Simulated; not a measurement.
**Run report: AlN$_{3}$H$_{6}$, molecular dynamics (part 1 of 4)**

AlN$_{3}$H$_{6}$, computed with RHF/def2-mTZVP.

It belongs to a series of runs on one base structure; here: dynamics from the highest image of the converged band. Figures and captions count atoms from 1; the log counts them from 0 in places.

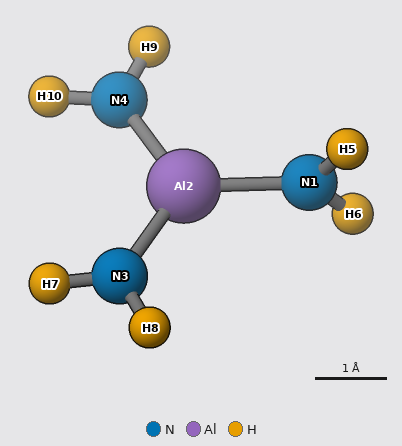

**Figure 1.** The structure as given in the input (ball-and-stick view, seen at a tilt; atoms are numbered from 1 in the order of the input). Sticks mark near contacts. Bond lengths as drawn: Al–N 1.77 to 1.78 Å and H–N 1.00 Å.

**Input file**
```yaml
crystal:
  periodic: [false, false, false]
  atoms:
    - { symbol: "N", position_ang: [-1.511813, 0.330235, -0.889817] }
    - { symbol: Al, position_ang: [-0.000104, -0.002946, -0.005443] }
    - { symbol: "N", position_ang: [0.617449, -1.652629, 0.157627] }
    - { symbol: "N", position_ang: [0.928779, 1.306065, 0.738179] }
    - { symbol: H, position_ang: [-1.580978, 0.526255, -1.865097] }
    - { symbol: H, position_ang: [-2.424169, 0.346797, -0.487413] }
    - { symbol: H, position_ang: [1.448936, -1.929306, 0.633491] }
    - { symbol: H, position_ang: [0.164066, -2.453229, -0.226934] }
    - { symbol: H, position_ang: [0.660617, 2.265757, 0.69981] }
    - { symbol: H, position_ang: [1.780218, 1.211599, 1.248497] }
basis:
  gaussian: { orbitals: def2-mTZVP }
hamiltonian:
  xc: hf
md:
  timestep: 0.5
  n_steps: 200
  ensemble: nve
  temperature: 300.0
  initial_velocities: maxwell_boltzmann
  seed: 3413
```

Launch command:
```bash
dft run input.yaml --threads 2 --pin off --max-ram 3072MiB --backend cpu --events-out ev --progress --plain --runs-dir out
```

**Output**
```
Engine: dft, x86_64-unknown-linux-gnu
Functional definition: HF
  exchange = exact_x
  correlation = 0
926 factors; integrals over basis functions are off by at most 5.7e-4 eV
mean field evaluation 1: about -11120.6702 eV, gradient 5.8e1 eV
mean field evaluation 2: about -11120.7724 eV, gradient 5.9e1 eV
mean field evaluation 4: about -11127.2764 eV, gradient 2.9e0 eV
mean field evaluation 8: about -11127.3359 eV, gradient 1.6e-1 eV
mean field -11127.33610691 eV, -408.9220595497 hartree, gradient 4.6e-5 eV, S^2 0.000000; 0 other end points of the search recorded, 0 dependent functions left out
the calculation of the forces begins
reference -11127.33610691 eV, -408.9220595497 hartree; 20, 20 occupied and 77, 77 virtual orbitals, 926 factors
md step     0: t =     0.00 fs  T =   300.0 K  F+E_penalty+E_count = -11127.33610691 eV  E_kin = 0.310224 eV  conserved = -11127.02588291 eV  (34 SCF iters)
these checks for a lower state are left out or cut short: starts, cluster_reference, orbital_swaps, neighbouring_geometries, increment
926 factors; integrals over basis functions are off by at most 5.7e-4 eV
mean field evaluation 16: about -11127.3148 eV, gradient 2.6e-3 eV
mean field -11127.31484092 eV, -408.9212780389 hartree, gradient 9.9e-6 eV, S^2 0.000000; 0 other end points of the search recorded, 0 dependent functions left out
the calculation of the forces begins
reference -11127.31484092 eV, -408.9212780389 hartree; 20, 20 occupied and 77, 77 virtual orbitals, 926 factors
md step     1: t =     0.50 fs  T =   279.8 K  F+E_penalty+E_count = -11127.31484092 eV  E_kin = 0.289319 eV  conserved = -11127.02552224 eV  (36 SCF iters)
[... from here on the SCF iterations and repeated set-up lines of each step are left out, up to the last step ...]
md step     2: t =     1.00 fs  T =   227.8 K  F+E_penalty+E_count = -11127.25938089 eV  E_kin = 0.235547 eV  conserved = -11127.02383395 eV  (37 SCF iters)
md step     3: t =     1.50 fs  T =   169.3 K  F+E_penalty+E_count = -11127.19676340 eV  E_kin = 0.175102 eV  conserved = -11127.02166150 eV  (37 SCF iters)
md step     4: t =     2.00 fs  T =   135.2 K  F+E_penalty+E_count = -11127.16036577 eV  E_kin = 0.139840 eV  conserved = -11127.02052590 eV  (37 SCF iters)
md step     5: t =     2.50 fs  T =   141.3 K  F+E_penalty+E_count = -11127.16739119 eV  E_kin = 0.146100 eV  conserved = -11127.02129101 eV  (37 SCF iters)
md step     6: t =     3.00 fs  T =   177.1 K  F+E_penalty+E_count = -11127.20641817 eV  E_kin = 0.183171 eV  conserved = -11127.02324743 eV  (37 SCF iters)
md step     7: t =     3.50 fs  T =   215.2 K  F+E_penalty+E_count = -11127.24750985 eV  E_kin = 0.222584 eV  conserved = -11127.02492550 eV  (36 SCF iters)
md step     8: t =     4.00 fs  T =   230.6 K  F+E_penalty+E_count = -11127.26386636 eV  E_kin = 0.238427 eV  conserved = -11127.02543977 eV  (36 SCF iters)
md step     9: t =     4.50 fs  T =   213.8 K  F+E_penalty+E_count = -11127.24590657 eV  E_kin = 0.221081 eV  conserved = -11127.02482511 eV  (36 SCF iters)
md step    10: t =     5.00 fs  T =   172.3 K  F+E_penalty+E_count = -11127.20179104 eV  E_kin = 0.178207 eV  conserved = -11127.02358387 eV  (37 SCF iters)
md step    11: t =     5.50 fs  T =   123.7 K  F+E_penalty+E_count = -11127.15015654 eV  E_kin = 0.127896 eV  conserved = -11127.02226089 eV  (38 SCF iters)
md step    12: t =     6.00 fs  T =    87.2 K  F+E_penalty+E_count = -11127.11149204 eV  E_kin = 0.090199 eV  conserved = -11127.02129336 eV  (38 SCF iters)
md step    13: t =     6.50 fs  T =    77.3 K  F+E_penalty+E_count = -11127.10093265 eV  E_kin = 0.079946 eV  conserved = -11127.02098626 eV  (38 SCF iters)
md step    14: t =     7.00 fs  T =    98.4 K  F+E_penalty+E_count = -11127.12324189 eV  E_kin = 0.101769 eV  conserved = -11127.02147263 eV  (39 SCF iters)
md step    15: t =     7.50 fs  T =   143.2 K  F+E_penalty+E_count = -11127.17072314 eV  E_kin = 0.148070 eV  conserved = -11127.02265363 eV  (38 SCF iters)
md step    16: t =     8.00 fs  T =   194.2 K  F+E_penalty+E_count = -11127.22495477 eV  E_kin = 0.200783 eV  conserved = -11127.02417200 eV  (37 SCF iters)
md step    17: t =     8.50 fs  T =   229.4 K  F+E_penalty+E_count = -11127.26268145 eV  E_kin = 0.237238 eV  conserved = -11127.02544393 eV  (37 SCF iters)
md step    18: t =     9.00 fs  T =   231.5 K  F+E_penalty+E_count = -11127.26517281 eV  E_kin = 0.239386 eV  conserved = -11127.02578670 eV  (58 SCF iters)
md step    19: t =     9.50 fs  T =   197.2 K  F+E_penalty+E_count = -11127.22866774 eV  E_kin = 0.203908 eV  conserved = -11127.02475946 eV  (37 SCF iters)
md step    20: t =    10.00 fs  T =   142.8 K  F+E_penalty+E_count = -11127.17036416 eV  E_kin = 0.147657 eV  conserved = -11127.02270677 eV  (37 SCF iters)
md step    21: t =    10.50 fs  T =    97.9 K  F+E_penalty+E_count = -11127.12222117 eV  E_kin = 0.101287 eV  conserved = -11127.02093390 eV  (37 SCF iters)
md step    22: t =    11.00 fs  T =    87.4 K  F+E_penalty+E_count = -11127.11117425 eV  E_kin = 0.090395 eV  conserved = -11127.02077929 eV  (37 SCF iters)
md step    23: t =    11.50 fs  T =   113.5 K  F+E_penalty+E_count = -11127.13967801 eV  E_kin = 0.117405 eV  conserved = -11127.02227350 eV  (37 SCF iters)
md step    24: t =    12.00 fs  T =   155.7 K  F+E_penalty+E_count = -11127.18513659 eV  E_kin = 0.160969 eV  conserved = -11127.02416801 eV  (36 SCF iters)
md step    25: t =    12.50 fs  T =   186.4 K  F+E_penalty+E_count = -11127.21794512 eV  E_kin = 0.192702 eV  conserved = -11127.02524314 eV  (36 SCF iters)
md step    26: t =    13.00 fs  T =   188.5 K  F+E_penalty+E_count = -11127.22006836 eV  E_kin = 0.194927 eV  conserved = -11127.02514095 eV  (36 SCF iters)
md step    27: t =    13.50 fs  T =   161.8 K  F+E_penalty+E_count = -11127.19149926 eV  E_kin = 0.167320 eV  conserved = -11127.02417925 eV  (36 SCF iters)
md step    28: t =    14.00 fs  T =   119.2 K  F+E_penalty+E_count = -11127.14616145 eV  E_kin = 0.123282 eV  conserved = -11127.02287960 eV  (37 SCF iters)
md step    29: t =    14.50 fs  T =    79.5 K  F+E_penalty+E_count = -11127.10393169 eV  E_kin = 0.082216 eV  conserved = -11127.02171592 eV  (37 SCF iters)
md step    30: t =    15.00 fs  T =    59.8 K  F+E_penalty+E_count = -11127.08293839 eV  E_kin = 0.061882 eV  conserved = -11127.02105603 eV  (37 SCF iters)
md step    31: t =    15.50 fs  T =    70.0 K  F+E_penalty+E_count = -11127.09348903 eV  E_kin = 0.072359 eV  conserved = -11127.02112992 eV  (38 SCF iters)
md step    32: t =    16.00 fs  T =   108.7 K  F+E_penalty+E_count = -11127.13435530 eV  E_kin = 0.112390 eV  conserved = -11127.02196526 eV  (38 SCF iters)
md step    33: t =    16.50 fs  T =   163.5 K  F+E_penalty+E_count = -11127.19243535 eV  E_kin = 0.169100 eV  conserved = -11127.02333489 eV  (38 SCF iters)
md step    34: t =    17.00 fs  T =   214.5 K  F+E_penalty+E_count = -11127.24653858 eV  E_kin = 0.221774 eV  conserved = -11127.02476422 eV  (37 SCF iters)
md step    35: t =    17.50 fs  T =   241.2 K  F+E_penalty+E_count = -11127.27506422 eV  E_kin = 0.249450 eV  conserved = -11127.02561467 eV  (36 SCF iters)
md step    36: t =    18.00 fs  T =   232.8 K  F+E_penalty+E_count = -11127.26599941 eV  E_kin = 0.240692 eV  conserved = -11127.02530775 eV  (36 SCF iters)
md step    37: t =    18.50 fs  T =   195.0 K  F+E_penalty+E_count = -11127.22540223 eV  E_kin = 0.201635 eV  conserved = -11127.02376724 eV  (37 SCF iters)
md step    38: t =    19.00 fs  T =   150.7 K  F+E_penalty+E_count = -11127.17768537 eV  E_kin = 0.155861 eV  conserved = -11127.02182408 eV  (37 SCF iters)
md step    39: t =    19.50 fs  T =   127.3 K  F+E_penalty+E_count = -11127.15253146 eV  E_kin = 0.131668 eV  conserved = -11127.02086339 eV  (37 SCF iters)
md step    40: t =    20.00 fs  T =   138.2 K  F+E_penalty+E_count = -11127.16448693 eV  E_kin = 0.142893 eV  conserved = -11127.02159365 eV  (37 SCF iters)
md step    41: t =    20.50 fs  T =   173.5 K  F+E_penalty+E_count = -11127.20269889 eV  E_kin = 0.179364 eV  conserved = -11127.02333519 eV  (37 SCF iters)
md step    42: t =    21.00 fs  T =   208.6 K  F+E_penalty+E_count = -11127.24055503 eV  E_kin = 0.215749 eV  conserved = -11127.02480610 eV  (36 SCF iters)
md step    43: t =    21.50 fs  T =   221.8 K  F+E_penalty+E_count = -11127.25458894 eV  E_kin = 0.229334 eV  conserved = -11127.02525531 eV  (36 SCF iters)
md step    44: t =    22.00 fs  T =   204.8 K  F+E_penalty+E_count = -11127.23646938 eV  E_kin = 0.211759 eV  conserved = -11127.02470993 eV  (36 SCF iters)
md step    45: t =    22.50 fs  T =   164.3 K  F+E_penalty+E_count = -11127.19349408 eV  E_kin = 0.169903 eV  conserved = -11127.02359098 eV  (38 SCF iters)
md step    46: t =    23.00 fs  T =   116.2 K  F+E_penalty+E_count = -11127.14250983 eV  E_kin = 0.120144 eV  conserved = -11127.02236569 eV  (38 SCF iters)
md step    47: t =    23.50 fs  T =    78.4 K  F+E_penalty+E_count = -11127.10251943 eV  E_kin = 0.081094 eV  conserved = -11127.02142562 eV  (39 SCF iters)
md step    48: t =    24.00 fs  T =    65.0 K  F+E_penalty+E_count = -11127.08823804 eV  E_kin = 0.067174 eV  conserved = -11127.02106387 eV  (39 SCF iters)
md step    49: t =    24.50 fs  T =    81.1 K  F+E_penalty+E_count = -11127.10529019 eV  E_kin = 0.083859 eV  conserved = -11127.02143151 eV  (39 SCF iters)
md step    50: t =    25.00 fs  T =   121.2 K  F+E_penalty+E_count = -11127.14784727 eV  E_kin = 0.125380 eV  conserved = -11127.02246706 eV  (60 SCF iters)
md step    51: t =    25.50 fs  T =   170.1 K  F+E_penalty+E_count = -11127.19976952 eV  E_kin = 0.175914 eV  conserved = -11127.02385583 eV  (38 SCF iters)
md step    52: t =    26.00 fs  T =   207.7 K  F+E_penalty+E_count = -11127.23979439 eV  E_kin = 0.214735 eV  conserved = -11127.02505927 eV  (38 SCF iters)
md step    53: t =    26.50 fs  T =   217.3 K  F+E_penalty+E_count = -11127.25014269 eV  E_kin = 0.224695 eV  conserved = -11127.02544769 eV  (37 SCF iters)
md step    54: t =    27.00 fs  T =   194.9 K  F+E_penalty+E_count = -11127.22615159 eV  E_kin = 0.201536 eV  conserved = -11127.02461603 eV  (37 SCF iters)
md step    55: t =    27.50 fs  T =   153.8 K  F+E_penalty+E_count = -11127.18184195 eV  E_kin = 0.158992 eV  conserved = -11127.02284948 eV  (37 SCF iters)
md step    56: t =    28.00 fs  T =   119.4 K  F+E_penalty+E_count = -11127.14477443 eV  E_kin = 0.123509 eV  conserved = -11127.02126502 eV  (37 SCF iters)
md step    57: t =    28.50 fs  T =   114.1 K  F+E_penalty+E_count = -11127.13906635 eV  E_kin = 0.118024 eV  conserved = -11127.02104275 eV  (37 SCF iters)
md step    58: t =    29.00 fs  T =   141.1 K  F+E_penalty+E_count = -11127.16815395 eV  E_kin = 0.145861 eV  conserved = -11127.02229331 eV  (37 SCF iters)
md step    59: t =    29.50 fs  T =   182.8 K  F+E_penalty+E_count = -11127.21308456 eV  E_kin = 0.189080 eV  conserved = -11127.02400430 eV  (36 SCF iters)
md step    60: t =    30.00 fs  T =   214.8 K  F+E_penalty+E_count = -11127.24716836 eV  E_kin = 0.222081 eV  conserved = -11127.02508773 eV  (36 SCF iters)
md step    61: t =    30.50 fs  T =   219.9 K  F+E_penalty+E_count = -11127.25250198 eV  E_kin = 0.227366 eV  conserved = -11127.02513596 eV  (36 SCF iters)
md step    62: t =    31.00 fs  T =   196.0 K  F+E_penalty+E_count = -11127.22698428 eV  E_kin = 0.202637 eV  conserved = -11127.02434727 eV  (36 SCF iters)
md step    63: t =    31.50 fs  T =   153.6 K  F+E_penalty+E_count = -11127.18196474 eV  E_kin = 0.158812 eV  conserved = -11127.02315286 eV  (39 SCF iters)
md step    64: t =    32.00 fs  T =   110.0 K  F+E_penalty+E_count = -11127.13570635 eV  E_kin = 0.113719 eV  conserved = -11127.02198712 eV  (38 SCF iters)
md step    65: t =    32.50 fs  T =    82.4 K  F+E_penalty+E_count = -11127.10637587 eV  E_kin = 0.085160 eV  conserved = -11127.02121570 eV  (39 SCF iters)
md step    66: t =    33.00 fs  T =    82.1 K  F+E_penalty+E_count = -11127.10603783 eV  E_kin = 0.084943 eV  conserved = -11127.02109526 eV  (38 SCF iters)
md step    67: t =    33.50 fs  T =   111.0 K  F+E_penalty+E_count = -11127.13651397 eV  E_kin = 0.114809 eV  conserved = -11127.02170502 eV  (39 SCF iters)
md step    68: t =    34.00 fs  T =   159.9 K  F+E_penalty+E_count = -11127.18821094 eV  E_kin = 0.165324 eV  conserved = -11127.02288724 eV  (39 SCF iters)
md step    69: t =    34.50 fs  T =   211.3 K  F+E_penalty+E_count = -11127.24278787 eV  E_kin = 0.218541 eV  conserved = -11127.02424646 eV  (38 SCF iters)
md step    70: t =    35.00 fs  T =   246.0 K  F+E_penalty+E_count = -11127.27959341 eV  E_kin = 0.254376 eV  conserved = -11127.02521718 eV  (37 SCF iters)
md step    71: t =    35.50 fs  T =   250.8 K  F+E_penalty+E_count = -11127.28462073 eV  E_kin = 0.259391 eV  conserved = -11127.02523012 eV  (37 SCF iters)
md step    72: t =    36.00 fs  T =   227.3 K  F+E_penalty+E_count = -11127.25905623 eV  E_kin = 0.234998 eV  conserved = -11127.02405855 eV  (37 SCF iters)
md step    73: t =    36.50 fs  T =   193.2 K  F+E_penalty+E_count = -11127.22199073 eV  E_kin = 0.199751 eV  conserved = -11127.02223972 eV  (37 SCF iters)
md step    74: t =    37.00 fs  T =   174.6 K  F+E_penalty+E_count = -11127.20155305 eV  E_kin = 0.180545 eV  conserved = -11127.02100763 eV  (37 SCF iters)
md step    75: t =    37.50 fs  T =   188.7 K  F+E_penalty+E_count = -11127.21641508 eV  E_kin = 0.195089 eV  conserved = -11127.02132589 eV  (36 SCF iters)
md step    76: t =    38.00 fs  T =   231.0 K  F+E_penalty+E_count = -11127.26181479 eV  E_kin = 0.238896 eV  conserved = -11127.02291928 eV  (37 SCF iters)
md step    77: t =    38.50 fs  T =   279.3 K  F+E_penalty+E_count = -11127.31346553 eV  E_kin = 0.288866 eV  conserved = -11127.02459944 eV  (36 SCF iters)
md step    78: t =    39.00 fs  T =   309.0 K  F+E_penalty+E_count = -11127.34494767 eV  E_kin = 0.319551 eV  conserved = -11127.02539661 eV  (36 SCF iters)
md step    79: t =    39.50 fs  T =   307.1 K  F+E_penalty+E_count = -11127.34269517 eV  E_kin = 0.317584 eV  conserved = -11127.02511080 eV  (36 SCF iters)
md step    80: t =    40.00 fs  T =   276.4 K  F+E_penalty+E_count = -11127.30989826 eV  E_kin = 0.285817 eV  conserved = -11127.02408171 eV  (37 SCF iters)
md step    81: t =    40.50 fs  T =   231.2 K  F+E_penalty+E_count = -11127.26183080 eV  E_kin = 0.239029 eV  conserved = -11127.02280165 eV  (38 SCF iters)
md step    82: t =    41.00 fs  T =   190.0 K  F+E_penalty+E_count = -11127.21821781 eV  E_kin = 0.196503 eV  conserved = -11127.02171531 eV  (39 SCF iters)
md step    83: t =    41.50 fs  T =   169.1 K  F+E_penalty+E_count = -11127.19601350 eV  E_kin = 0.174855 eV  conserved = -11127.02115865 eV  (59 SCF iters)
md step    84: t =    42.00 fs  T =   176.6 K  F+E_penalty+E_count = -11127.20389486 eV  E_kin = 0.182579 eV  conserved = -11127.02131539 eV  (38 SCF iters)
md step    85: t =    42.50 fs  T =   210.0 K  F+E_penalty+E_count = -11127.23932017 eV  E_kin = 0.217159 eV  conserved = -11127.02216118 eV  (38 SCF iters)
md step    86: t =    43.00 fs  T =   256.8 K  F+E_penalty+E_count = -11127.28902279 eV  E_kin = 0.265588 eV  conserved = -11127.02343518 eV  (38 SCF iters)
md step    87: t =    43.50 fs  T =   298.5 K  F+E_penalty+E_count = -11127.33332839 eV  E_kin = 0.308663 eV  conserved = -11127.02466518 eV  (37 SCF iters)
md step    88: t =    44.00 fs  T =   317.7 K  F+E_penalty+E_count = -11127.35377455 eV  E_kin = 0.328512 eV  conserved = -11127.02526269 eV  (37 SCF iters)
md step    89: t =    44.50 fs  T =   307.0 K  F+E_penalty+E_count = -11127.34226499 eV  E_kin = 0.317506 eV  conserved = -11127.02475912 eV  (37 SCF iters)
md step    90: t =    45.00 fs  T =   275.2 K  F+E_penalty+E_count = -11127.30780071 eV  E_kin = 0.284575 eV  conserved = -11127.02322562 eV  (37 SCF iters)
md step    91: t =    45.50 fs  T =   244.7 K  F+E_penalty+E_count = -11127.27458645 eV  E_kin = 0.253028 eV  conserved = -11127.02155864 eV  (37 SCF iters)
md step    92: t =    46.00 fs  T =   239.0 K  F+E_penalty+E_count = -11127.26813101 eV  E_kin = 0.247138 eV  conserved = -11127.02099346 eV  (37 SCF iters)
md step    93: t =    46.50 fs  T =   266.1 K  F+E_penalty+E_count = -11127.29710364 eV  E_kin = 0.275131 eV  conserved = -11127.02197297 eV  (37 SCF iters)
md step    94: t =    47.00 fs  T =   312.5 K  F+E_penalty+E_count = -11127.34688794 eV  E_kin = 0.323172 eV  conserved = -11127.02371613 eV  (36 SCF iters)
md step    95: t =    47.50 fs  T =   353.7 K  F+E_penalty+E_count = -11127.39079077 eV  E_kin = 0.365735 eV  conserved = -11127.02505595 eV  (36 SCF iters)
md step    96: t =    48.00 fs  T =   369.5 K  F+E_penalty+E_count = -11127.40744366 eV  E_kin = 0.382070 eV  conserved = -11127.02537383 eV  (36 SCF iters)
md step    97: t =    48.50 fs  T =   354.0 K  F+E_penalty+E_count = -11127.39080806 eV  E_kin = 0.366071 eV  conserved = -11127.02473675 eV  (36 SCF iters)
md step    98: t =    49.00 fs  T =   315.6 K  F+E_penalty+E_count = -11127.34987715 eV  E_kin = 0.326314 eV  conserved = -11127.02356331 eV  (36 SCF iters)
md step    99: t =    49.50 fs  T =   270.9 K  F+E_penalty+E_count = -11127.30248065 eV  E_kin = 0.280146 eV  conserved = -11127.02233466 eV  (37 SCF iters)
md step   100: t =    50.00 fs  T =   238.1 K  F+E_penalty+E_count = -11127.26765085 eV  E_kin = 0.246184 eV  conserved = -11127.02146714 eV  (37 SCF iters)
md step   101: t =    50.50 fs  T =   229.8 K  F+E_penalty+E_count = -11127.25886412 eV  E_kin = 0.237617 eV  conserved = -11127.02124736 eV  (37 SCF iters)
md step   102: t =    51.00 fs  T =   249.2 K  F+E_penalty+E_count = -11127.27941822 eV  E_kin = 0.257652 eV  conserved = -11127.02176672 eV  (37 SCF iters)
md step   103: t =    51.50 fs  T =   288.3 K  F+E_penalty+E_count = -11127.32104118 eV  E_kin = 0.298166 eV  conserved = -11127.02287485 eV  (37 SCF iters)
md step   104: t =    52.00 fs  T =   331.0 K  F+E_penalty+E_count = -11127.36643745 eV  E_kin = 0.342252 eV  conserved = -11127.02418523 eV  (37 SCF iters)
md step   105: t =    52.50 fs  T =   358.3 K  F+E_penalty+E_count = -11127.39560425 eV  E_kin = 0.370464 eV  conserved = -11127.02514034 eV  (37 SCF iters)
md step   106: t =    53.00 fs  T =   357.4 K  F+E_penalty+E_count = -11127.39470029 eV  E_kin = 0.369530 eV  conserved = -11127.02517078 eV  (37 SCF iters)
md step   107: t =    53.50 fs  T =   329.4 K  F+E_penalty+E_count = -11127.36463469 eV  E_kin = 0.340597 eV  conserved = -11127.02403791 eV  (37 SCF iters)
```

The run behind this (10 atoms in its input) took 77 s of wall time on 2 threads of AMD EPYC 9R45 (Zen 5), with a peak memory of 0.18 GiB. The host was shared, so the time is rough. The program was a development build.
